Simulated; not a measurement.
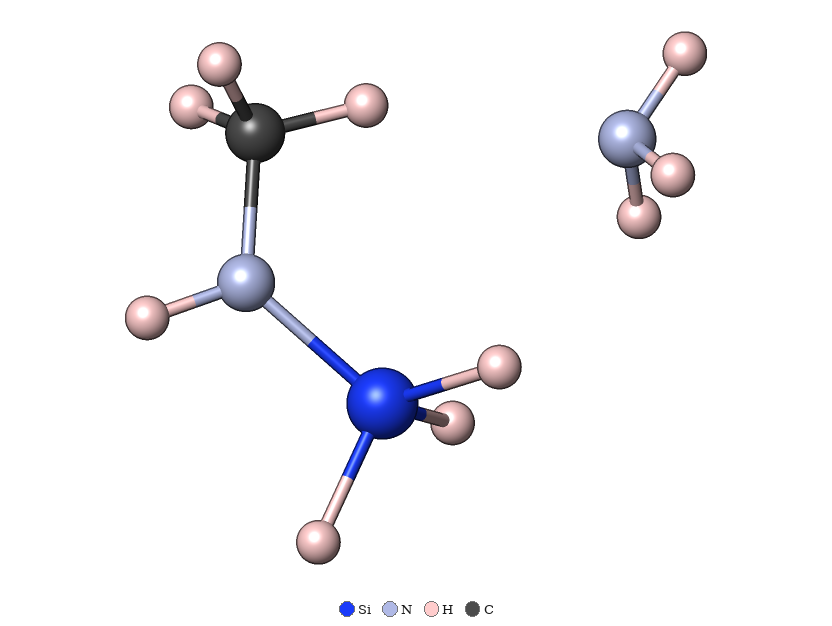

Harmonic vibrations computed with RKS PBE0-D4/def2-TZVP at a stationary point of the same level.

Question: Is this a minimum or a saddle point?

Answer: A minimum: no imaginary frequency, and the lowest mode lies at 34 cm⁻¹.

Question: How many vibrational modes are there, and where do they lie?

Answer: 36 modes: 34, 58, 67, 77, 109, 178, 179, 224, 268, 310, 688, 708, 811, 929, 958, 1000, 1049, 1122, 1149, 1168, 1414, 1475, 1502, 1522, 1662, 1668, 2166, 2187, 2217, 3005, 3054, 3111, 3500, 3629, 3631, 3654 cm⁻¹.

Run time: the PBE0-D4/def2-TZVP vibrational analysis behind this (14 atoms in its input) took 92 s of wall time on 8 threads of Arm Neoverse V1. The host was shared with other jobs. The program was a development build.
